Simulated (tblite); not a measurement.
## Geometry relaxation, with input and output: C3H11AsSSi2 (part 3 of 4)

Continued. System: C3H11AsSSi2. Method: GFN2-xTB geometry optimisation, gas phase (tblite 0.8.0). It belongs to a series of runs on one base structure; here: H on Si replaced by vinyl.

Geometry of the input (Å):
```
C  2.9798  -0.8450  0.3912
C  2.3555  -0.3351  -0.6907
Si 1.6487  1.3573  -0.6565
S  0.1510  1.5299  0.8769
Si -1.2788  0.2950  -0.1467
C  -2.9806  0.6197  0.5457
As -0.7589  -1.9439  0.1363
H  3.3902  -1.8403  0.3649
H  3.0671  -0.2676  1.3081
H  2.2720  -0.9360  -1.5798
H  2.7112  2.3252  -0.3908
H  1.0440  1.6651  -1.9689
H  -1.2988  0.6221  -1.5785
H  -3.2293  1.6899  0.4098
H  -3.7231  -0.0013  0.0220
H  -2.9839  0.3734  1.6418
H  -2.1774  -2.3913  -0.3372
H  -1.1975  -1.9110  1.6407
```

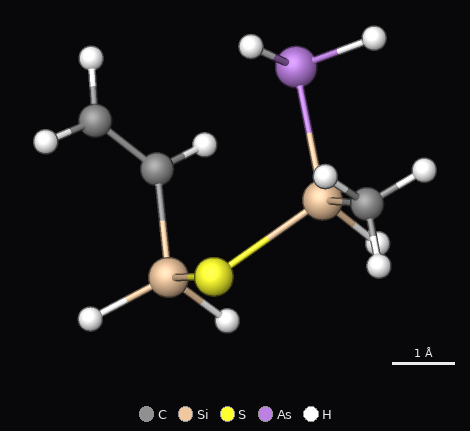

Fig. 1: The geometry at step 75 of the log (ball-and-stick view, seen at a tilt).

**Trajectory as extended XYZ, continued**
```
18
Properties=species:S:1:pos:R:3:forces:R:3 step=60 energy=-574.43209
C     2.9003   -0.9016    0.4213    0.0060  -0.0180   0.0120
C     2.2893   -0.3689   -0.6268   -0.0560  -0.0020   0.0480
Si    1.7477    1.4336   -0.6920    0.0070   0.0160  -0.0330
S    -0.0119    1.7303    0.4881    0.0020  -0.0070  -0.0010
Si   -1.3952    0.2392   -0.2952   -0.0290   0.0330   0.0290
C    -3.0180    0.6301    0.6201   -0.0170   0.0120   0.0150
As   -0.6119   -1.9455   -0.0084    0.0010   0.0020  -0.0160
H     3.1924   -1.9404    0.4620    0.0010  -0.0210   0.0000
H     3.1457   -0.3071    1.2873    0.0240  -0.0110  -0.0030
H     2.0623   -1.0052   -1.4785    0.0380   0.0270   0.0120
H     2.7073    2.3299   -0.0664    0.0080  -0.0060   0.0000
H     1.4444    1.7819   -2.0781   -0.0190   0.0210  -0.0270
H    -1.5374    0.5747   -1.7238   -0.0140  -0.0020  -0.0160
H    -3.3108    1.6687    0.5008    0.0140   0.0070  -0.0370
H    -3.8310    0.0061    0.2583    0.0290  -0.0190  -0.0110
H    -2.9066    0.4515    1.6870    0.0110  -0.0300   0.0050
H    -1.9976   -2.4872   -0.2319   -0.0060   0.0210   0.0320
H    -0.8777   -1.8838    1.4645    0.0020  -0.0240  -0.0090
18
Properties=species:S:1:pos:R:3:forces:R:3 step=62 energy=-574.43341
C     2.8984   -0.9036    0.4250   -0.0250  -0.0030  -0.0120
C     2.2836   -0.3710   -0.6213   -0.0330   0.0250   0.0330
Si    1.7531    1.4348   -0.6958   -0.0340   0.0170   0.0090
S    -0.0101    1.7351    0.4856    0.0620   0.0140  -0.0130
Si   -1.3909    0.2461   -0.2945   -0.0830   0.0040  -0.0420
C    -3.0176    0.6237    0.6212    0.0110  -0.0040  -0.0020
As   -0.6162   -1.9444   -0.0211    0.0010   0.0150   0.0190
H     3.1789   -1.9449    0.4704    0.0140  -0.0330  -0.0060
H     3.1543   -0.3065    1.2857    0.0210  -0.0070   0.0080
H     2.0492   -1.0050   -1.4728    0.0350   0.0040   0.0280
H     2.7104    2.3324   -0.0693    0.0170  -0.0050   0.0060
H     1.4551    1.7853   -2.0825   -0.0240   0.0120  -0.0250
H    -1.5388    0.5876   -1.7246   -0.0080  -0.0160   0.0340
H    -3.3190    1.6592    0.4984    0.0050   0.0110  -0.0230
H    -3.8231   -0.0095    0.2583    0.0290  -0.0100  -0.0120
H    -2.9054    0.4452    1.6879    0.0090  -0.0170   0.0040
H    -2.0072   -2.4799   -0.2189   -0.0150   0.0220   0.0160
H    -0.8634   -1.8781    1.4563    0.0190  -0.0280  -0.0210
18
Properties=species:S:1:pos:R:3:forces:R:3 step=65 energy=-574.43532
C     2.8900   -0.9082    0.4325   -0.0240   0.0080   0.0050
C     2.2653   -0.3714   -0.6058    0.0390   0.0170  -0.0110
Si    1.7585    1.4406   -0.6987   -0.0030  -0.0060   0.0100
S    -0.0084    1.7486    0.4695   -0.0090   0.0090   0.0000
Si   -1.3941    0.2547   -0.3026    0.0170  -0.0130  -0.0250
C    -3.0146    0.6127    0.6243    0.0060   0.0090  -0.0170
As   -0.6202   -1.9386   -0.0442    0.0000   0.0130  -0.0010
H     3.1577   -1.9538    0.4827   -0.0010   0.0060  -0.0300
H     3.1685   -0.3092    1.2848    0.0070  -0.0070   0.0240
H     2.0235   -1.0042   -1.4554    0.0000  -0.0250   0.0140
H     2.7224    2.3286   -0.0689    0.0140   0.0000   0.0140
H     1.4788    1.7961   -2.0887   -0.0230  -0.0070  -0.0110
H    -1.5568    0.6015   -1.7276   -0.0070  -0.0070  -0.0020
H    -3.3285    1.6432    0.4927   -0.0180   0.0070   0.0170
H    -3.8080   -0.0350    0.2624   -0.0090  -0.0100  -0.0060
H    -2.8962    0.4360    1.6904    0.0020   0.0080   0.0040
H    -2.0189   -2.4682   -0.1957   -0.0200   0.0190   0.0000
H    -0.8276   -1.8671    1.4366    0.0290  -0.0210   0.0150
18
Properties=species:S:1:pos:R:3:forces:R:3 step=67 energy=-574.43573
C     2.8851   -0.9089    0.4350    0.0040   0.0030   0.0170
C     2.2614   -0.3712   -0.6034    0.0230   0.0030  -0.0110
Si    1.7598    1.4420   -0.6976    0.0160   0.0080  -0.0140
S    -0.0129    1.7552    0.4589   -0.0260  -0.0060  -0.0040
Si   -1.3969    0.2547   -0.3099    0.0230   0.0100   0.0200
C    -3.0135    0.6106    0.6252   -0.0090   0.0060  -0.0040
As   -0.6177   -1.9355   -0.0510   -0.0050  -0.0050  -0.0080
H     3.1503   -1.9556    0.4847   -0.0090   0.0170  -0.0250
H     3.1709   -0.3097    1.2853   -0.0010  -0.0150   0.0110
H     2.0133   -1.0074   -1.4490    0.0050  -0.0090   0.0120
H     2.7259    2.3245   -0.0612   -0.0010  -0.0100   0.0060
H     1.4904    1.8000   -2.0902   -0.0190  -0.0130   0.0110
H    -1.5667    0.6013   -1.7323   -0.0070  -0.0020  -0.0270
H    -3.3311    1.6404    0.4945   -0.0140   0.0000   0.0130
H    -3.8079   -0.0395    0.2684    0.0020  -0.0020   0.0000
H    -2.8898    0.4363    1.6918    0.0030   0.0070  -0.0170
H    -2.0175   -2.4680   -0.1921   -0.0080   0.0240   0.0060
H    -0.8119   -1.8629    1.4314    0.0230  -0.0180   0.0140
18
Properties=species:S:1:pos:R:3:forces:R:3 step=70 energy=-574.43688
C     2.8804   -0.9087    0.4413    0.0440   0.0060  -0.0260
C     2.2641   -0.3676   -0.5998   -0.0190  -0.0050   0.0130
Si    1.7633    1.4454   -0.7010    0.0050  -0.0090   0.0110
S    -0.0110    1.7601    0.4558    0.0020   0.0090  -0.0010
Si   -1.3926    0.2609   -0.3119   -0.0180   0.0180   0.0040
C    -3.0125    0.6065    0.6224   -0.0020  -0.0020  -0.0010
As   -0.6249   -1.9333   -0.0606    0.0060  -0.0160  -0.0090
H     3.1394   -1.9565    0.4817   -0.0080  -0.0130   0.0100
H     3.1796   -0.3154    1.2906   -0.0180   0.0020   0.0120
H     2.0071   -1.0111   -1.4371    0.0090   0.0090  -0.0140
H     2.7321    2.3233   -0.0634   -0.0030   0.0030   0.0020
H     1.4872    1.7998   -2.0926   -0.0110  -0.0090   0.0030
H    -1.5709    0.6097   -1.7342    0.0050  -0.0100  -0.0070
H    -3.3428    1.6328    0.4951   -0.0080  -0.0100  -0.0050
H    -3.7975   -0.0549    0.2650   -0.0040   0.0150   0.0000
H    -2.8877    0.4324    1.6885    0.0080   0.0010   0.0000
H    -2.0322   -2.4500   -0.1777   -0.0080   0.0130   0.0040
H    -0.7899   -1.8671    1.4262    0.0190  -0.0020   0.0020
18
Properties=species:S:1:pos:R:3:forces:R:3 step=73 energy=-574.43734
C     2.8828   -0.9085    0.4420   -0.0040  -0.0060   0.0000
C     2.2605   -0.3678   -0.5958    0.0080  -0.0070  -0.0060
Si    1.7649    1.4461   -0.7015   -0.0120  -0.0050   0.0120
S    -0.0116    1.7649    0.4520    0.0050   0.0100  -0.0020
Si   -1.3931    0.2656   -0.3146    0.0100  -0.0160  -0.0150
C    -3.0118    0.6042    0.6219   -0.0010   0.0000   0.0030
As   -0.6262   -1.9327   -0.0677   -0.0110   0.0130   0.0010
H     3.1328   -1.9588    0.4832    0.0110  -0.0010   0.0090
H     3.1811   -0.3174    1.2937   -0.0090  -0.0030  -0.0090
H     2.0028   -1.0119   -1.4327    0.0050   0.0120  -0.0090
H     2.7351    2.3205   -0.0611   -0.0040   0.0060  -0.0030
H     1.4864    1.8005   -2.0934    0.0010  -0.0130   0.0160
H    -1.5744    0.6117   -1.7382    0.0070  -0.0090   0.0070
H    -3.3487    1.6279    0.4947   -0.0080   0.0070  -0.0010
H    -3.7937   -0.0608    0.2658   -0.0160   0.0000  -0.0020
H    -2.8829    0.4303    1.6873    0.0020   0.0030   0.0070
H    -2.0378   -2.4404   -0.1693   -0.0050   0.0030   0.0030
H    -0.7748   -1.8672    1.4219    0.0200   0.0030  -0.0130
18
Properties=species:S:1:pos:R:3:forces:R:3 step=75 energy=-574.43754
C     2.8846   -0.9086    0.4412   -0.0270  -0.0160   0.0160
C     2.2606   -0.3680   -0.5954    0.0110  -0.0030  -0.0040
Si    1.7653    1.4457   -0.6996   -0.0050   0.0020   0.0030
S    -0.0123    1.7675    0.4495   -0.0120  -0.0010   0.0030
Si   -1.3934    0.2655   -0.3162    0.0040  -0.0020   0.0090
C    -3.0120    0.6039    0.6219   -0.0070   0.0050   0.0000
As   -0.6269   -1.9326   -0.0696   -0.0020   0.0120  -0.0110
H     3.1318   -1.9594    0.4836    0.0210  -0.0020   0.0050
H     3.1795   -0.3185    1.2947    0.0020   0.0010  -0.0120
H     2.0022   -1.0112   -1.4325    0.0070   0.0080  -0.0130
H     2.7357    2.3208   -0.0602   -0.0050   0.0040  -0.0020
H     1.4867    1.7986   -2.0915    0.0020  -0.0090   0.0080
H    -1.5758    0.6102   -1.7392    0.0060  -0.0050  -0.0040
H    -3.3512    1.6269    0.4952    0.0040   0.0090  -0.0040
H    -3.7950   -0.0606    0.2663   -0.0030  -0.0040   0.0060
H    -2.8816    0.4313    1.6875   -0.0020  -0.0020  -0.0020
H    -2.0394   -2.4378   -0.1676   -0.0060   0.0000   0.0090
H    -0.7676   -1.8674    1.4203    0.0130   0.0040  -0.0080
18
Properties=species:S:1:pos:R:3:forces:R:3 step=78 energy=-574.43805
C     2.8831   -0.9128    0.4433   -0.0170  -0.0020   0.0000
C     2.2622   -0.3686   -0.5933   -0.0070   0.0040   0.0030
Si    1.7661    1.4456   -0.6955    0.0090  -0.0060   0.0040
S    -0.0161    1.7747    0.4434   -0.0190  -0.0150   0.0100
Si   -1.3945    0.2667   -0.3180   -0.0300   0.0320   0.0210
C    -3.0144    0.6037    0.6219    0.0010   0.0040  -0.0090
As   -0.6298   -1.9298   -0.0785    0.0100  -0.0170  -0.0240
H     3.1317   -1.9631    0.4859    0.0130  -0.0050  -0.0040
H     3.1790   -0.3223    1.2955    0.0020   0.0030   0.0090
H     2.0025   -1.0070   -1.4335    0.0110  -0.0070  -0.0090
H     2.7360    2.3232   -0.0586   -0.0090  -0.0010   0.0010
H     1.4894    1.7928   -2.0881    0.0010   0.0000  -0.0130
H    -1.5787    0.6060   -1.7420    0.0060   0.0020  -0.0050
H    -3.3577    1.6259    0.4945    0.0180  -0.0040   0.0000
H    -3.7975   -0.0628    0.2685    0.0180   0.0020   0.0160
H    -2.8795    0.4326    1.6878   -0.0130   0.0010  -0.0170
H    -2.0460   -2.4296   -0.1582    0.0040  -0.0010   0.0170
H    -0.7445   -1.8690    1.4132    0.0030   0.0090   0.0000
18
Properties=species:S:1:pos:R:3:forces:R:3 step=80 energy=-574.43835
C     2.8804   -0.9158    0.4454    0.0050   0.0120  -0.0080
C     2.2611   -0.3699   -0.5914   -0.0090   0.0000  -0.0010
Si    1.7655    1.4449   -0.6935   -0.0030  -0.0090   0.0030
S    -0.0196    1.7783    0.4414    0.0000  -0.0110   0.0080
Si   -1.3962    0.2700   -0.3193   -0.0120   0.0070  -0.0050
C    -3.0150    0.6036    0.6214    0.0040   0.0000  -0.0040
As   -0.6309   -1.9278   -0.0860   -0.0020  -0.0090  -0.0110
H     3.1331   -1.9656    0.4884   -0.0010   0.0080  -0.0110
H     3.1785   -0.3236    1.2961   -0.0090  -0.0060   0.0130
H     2.0028   -1.0052   -1.4348    0.0110  -0.0120   0.0060
H     2.7358    2.3221   -0.0565   -0.0100   0.0000   0.0010
H     1.4885    1.7906   -2.0869    0.0060   0.0000  -0.0070
H    -1.5792    0.6045   -1.7452    0.0030   0.0080   0.0050
H    -3.3602    1.6249    0.4937    0.0100   0.0000   0.0050
H    -3.7967   -0.0657    0.2714    0.0060  -0.0010   0.0020
H    -2.8769    0.4319    1.6864   -0.0140   0.0110  -0.0020
H    -2.0496   -2.4231   -0.1497    0.0080  -0.0060   0.0140
H    -0.7301   -1.8678    1.4074    0.0060   0.0100  -0.0080
18
Properties=species:S:1:pos:R:3:forces:R:3 step=83 energy=-574.43868
C     2.8778   -0.9162    0.4464    0.0120  -0.0010   0.0080
C     2.2568   -0.3720   -0.5902    0.0040  -0.0040   0.0010
Si    1.7642    1.4429   -0.6915   -0.0190   0.0110  -0.0140
S    -0.0234    1.7798    0.4395    0.0140  -0.0050   0.0040
Si   -1.3990    0.2731   -0.3237    0.0290  -0.0340  -0.0100
C    -3.0142    0.6025    0.6208   -0.0060   0.0000   0.0130
As   -0.6307   -1.9265   -0.0956   -0.0060   0.0190   0.0090
H     3.1324   -1.9655    0.4899   -0.0040   0.0090  -0.0130
H     3.1754   -0.3242    1.2979   -0.0140  -0.0060   0.0000
H     2.0003   -1.0081   -1.4336    0.0100  -0.0080   0.0070
H     2.7344    2.3182   -0.0517   -0.0110  -0.0020   0.0010
H     1.4912    1.7902   -2.0863    0.0080  -0.0040   0.0090
H    -1.5802    0.6064   -1.7493   -0.0050   0.0170  -0.0050
H    -3.3608    1.6229    0.4946   -0.0080   0.0140  -0.0070
H    -3.7945   -0.0701    0.2761   -0.0130  -0.0020  -0.0160
H    -2.8738    0.4327    1.6851    0.0020   0.0060   0.0220
H    -2.0498   -2.4191   -0.1394   -0.0070  -0.0160   0.0060
H    -0.7148   -1.8606    1.3992    0.0150   0.0060  -0.0150
18
Properties=species:S:1:pos:R:3:forces:R:3 step=86 energy=-574.43947
C     2.8720   -0.9199    0.4513   -0.0050  -0.0170   0.0140
C     2.2489   -0.3760   -0.5839    0.0160   0.0060   0.0060
Si    1.7613    1.4399   -0.6858   -0.0020   0.0140  -0.0190
S    -0.0345    1.7886    0.4258    0.0070  -0.0130   0.0040
Si   -1.4067    0.2772   -0.3357    0.0120  -0.0050   0.0160
C    -3.0168    0.6000    0.6224    0.0010   0.0060   0.0080
As   -0.6347   -1.9202   -0.1280   -0.0050  -0.0050   0.0220
H     3.1248   -1.9690    0.4907    0.0130  -0.0210  -0.0040
H     3.1681   -0.3328    1.3061   -0.0110   0.0130   0.0030
H     1.9972   -1.0134   -1.4275    0.0010   0.0030  -0.0010
H     2.7268    2.3147   -0.0382   -0.0070  -0.0070   0.0040
H     1.5124    1.7837   -2.0851   -0.0080   0.0070  -0.0070
H    -1.5904    0.6120   -1.7603   -0.0190   0.0260  -0.0080
H    -3.3696    1.6187    0.4958   -0.0190  -0.0080  -0.0290
H    -3.7939   -0.0822    0.2872   -0.0080   0.0300  -0.0080
H    -2.8689    0.4402    1.6875    0.0180  -0.0150   0.0100
H    -2.0557   -2.4092   -0.1023   -0.0010  -0.0190   0.0020
H    -0.6491   -1.8459    1.3684    0.0160   0.0040  -0.0120
18
Properties=species:S:1:pos:R:3:forces:R:3 step=88 energy=-574.43987
C     2.8719   -0.9226    0.4535   -0.0140  -0.0050  -0.0040
C     2.2501   -0.3763   -0.5815    0.0150   0.0070   0.0000
Si    1.7587    1.4395   -0.6851    0.0170  -0.0130  -0.0010
S    -0.0376    1.7892    0.4240    0.0020  -0.0140   0.0050
Si   -1.4091    0.2766   -0.3364   -0.0190   0.0260   0.0020
C    -3.0191    0.6020    0.6237    0.0130   0.0030  -0.0090
As   -0.6375   -1.9192   -0.1358    0.0050  -0.0280  -0.0060
H     3.1276   -1.9713    0.4870    0.0140  -0.0150   0.0070
H     3.1636   -0.3377    1.3111   -0.0090   0.0070   0.0070
H     2.0047   -1.0126   -1.4282   -0.0030   0.0100   0.0030
H     2.7212    2.3160   -0.0360   -0.0010  -0.0040   0.0060
H     1.5158    1.7799   -2.0853   -0.0160   0.0130  -0.0210
H    -1.5942    0.6127   -1.7622   -0.0170   0.0210   0.0180
H    -3.3718    1.6205    0.4931   -0.0120  -0.0180  -0.0180
H    -3.7962   -0.0804    0.2880   -0.0020   0.0320   0.0050
H    -2.8707    0.4442    1.6897    0.0100  -0.0110  -0.0130
H    -2.0579   -2.4090   -0.0897    0.0030  -0.0160   0.0030
H    -0.6283   -1.8451    1.3585    0.0130   0.0060   0.0170
18
Properties=species:S:1:pos:R:3:forces:R:3 step=91 energy=-574.44074
C     2.8701   -0.9263    0.4566    0.0050   0.0040  -0.0020
C     2.2523   -0.3785   -0.5801    0.0020  -0.0110  -0.0110
Si    1.7543    1.4355   -0.6853    0.0100  -0.0140   0.0020
S    -0.0382    1.7829    0.4308    0.0110  -0.0050   0.0020
Si   -1.4111    0.2790   -0.3388   -0.0110  -0.0140  -0.0180
C    -3.0185    0.6042    0.6231   -0.0160   0.0000  -0.0160
As   -0.6416   -1.9217   -0.1481   -0.0130   0.0040   0.0020
H     3.1386   -1.9732    0.4824   -0.0080   0.0240   0.0260
H     3.1492   -0.3412    1.3193   -0.0020  -0.0230  -0.0100
H     2.0153   -1.0140   -1.4299    0.0040   0.0120  -0.0060
H     2.7126    2.3135   -0.0329    0.0120   0.0030   0.0000
H     1.5086    1.7763   -2.0861   -0.0120   0.0050   0.0020
H    -1.5973    0.6239   -1.7627   -0.0140   0.0180   0.0230
H    -3.3751    1.6201    0.4851    0.0090   0.0090   0.0190
H    -3.7975   -0.0752    0.2884   -0.0100  -0.0170  -0.0010
H    -2.8699    0.4461    1.6892    0.0040   0.0150  -0.0250
H    -2.0623   -2.4100   -0.0683    0.0200  -0.0060   0.0040
H    -0.5985   -1.8352    1.3455    0.0110  -0.0050   0.0100
```

Cost: the GFN2-xTB geometry optimisation behind this (18 atoms in its input) took 1.2 s of wall time on one thread of Arm Neoverse V1, with a peak memory of 0.18 GiB. The host was shared with other jobs, which can slow a run.
